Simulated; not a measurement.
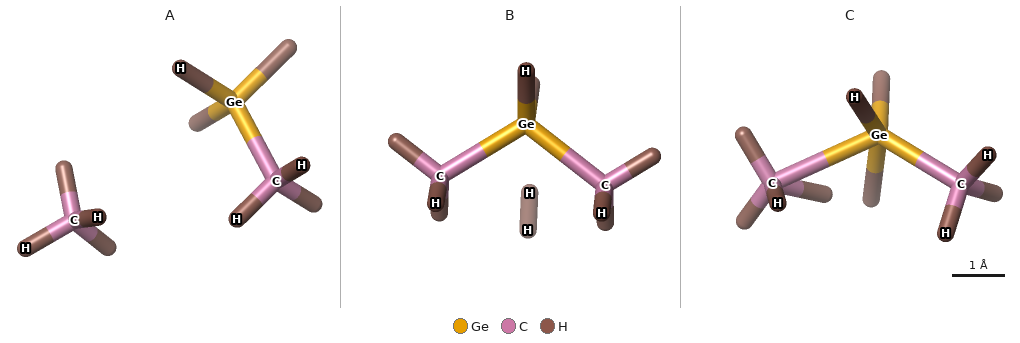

Three geometries of C2H10Ge: a saddle point and the two minima that it joins, in shuffled order. A stick model, seen face on. Sticks join atoms that are closer than about 1.2 times the sum of their covalent radii (a little more with hydrogen).

Stationary points at PBE0-D4/def2-TZVP, single-point energies with PBE0-D4 (def2-TZVPP where no basis is named). The energies are electronic, without zero-point or thermal terms, and both ends are the minima reached downhill from the saddle, with any fragments still in contact.

**Which frame is the transition state, what reaction does it lead through, and what barrier is to be expected?**

Frame C is the saddle point. Counted by bonded pieces, B holds C₂H₈Ge + H₂ and A holds CH₄ + CH₆Ge. From B over the saddle to A, bonds form: Ge–H (3.43 → 1.89 → 1.54 Å), C–H (3.91 → 1.38 → 1.09 Å). Bonds break: C–Ge (1.95 → 2.30 → 3.95 Å), H–H (0.75 → 1.15 → 3.26 Å). The saddle has one imaginary mode, 1777i cm⁻¹. With PBE0-D4 the barrier is 73.5 kcal/mol from B and 83.6 kcal/mol from A, and A lies 10.1 kcal/mol below B.

Limits of the set-up: the start holds two separate molecules, 2.8 Å apart at their closest, whose relative position is a soft coordinate.

Wall times with 13 atoms in the input: PBE0-D4/def2-TZVPP (3 runs), 0.85 to 0.95 s each; PBE0-D4/def2-TZVP vibrational analysis (3 runs), 39 to 42 s each. They ran on 8 threads of Intel Xeon 6975P-C. The times give a sense of scale, and aren't a controlled comparison. The hosts were shared, so the times are rough. The program was a development build.
